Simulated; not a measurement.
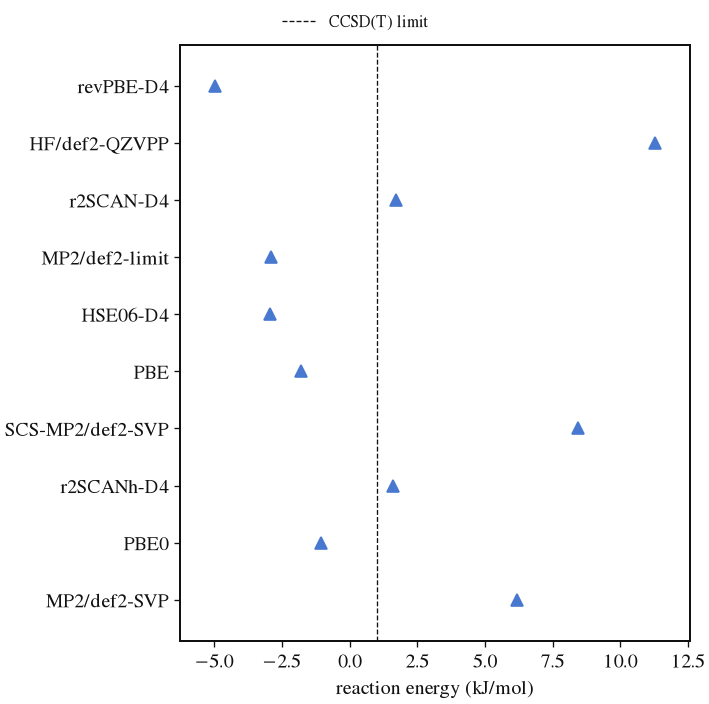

Electronic reaction energy of Si₂H₅OF (O[SiH](F)[SiH3]) + HCl (Cl) → Si₂H₄ClF (F[SiH]([SiH3])Cl) + H₂O (O) (SMILES in brackets) at several levels (functionals in def2-TZVPP unless a basis is named), isolated molecules at PBE0-D4 triple-zeta geometries, minima by their frequencies, no zero-point or thermal terms. The line is frozen-core CCSD(T) at the basis limit (MP2 extrapolated from triple and quadruple zeta, plus CCSD(T) less MP2 in a smaller set). No dispersion term is added to PBE and PBE0. The distance of SCS-MP2/def2-SVP and MP2/def2-SVP to the limit includes basis error. The limit lies 6.0 kJ/mol from CCSD(T)/def2-TZVPP, so the line itself is uncertain by a part of that.

Q: What range do the values span, the line included?

A: From −5.0 kJ/mol (revPBE-D4) to 11.3 kJ/mol (HF/def2-QZVPP).

Q: Which level comes closest to the line (CCSD(T) limit), and which misses most?

A: Closest r2SCANh-D4 (1.6 kJ/mol), against 1.0 kJ/mol; farthest HF/def2-QZVPP (11.3 kJ/mol).
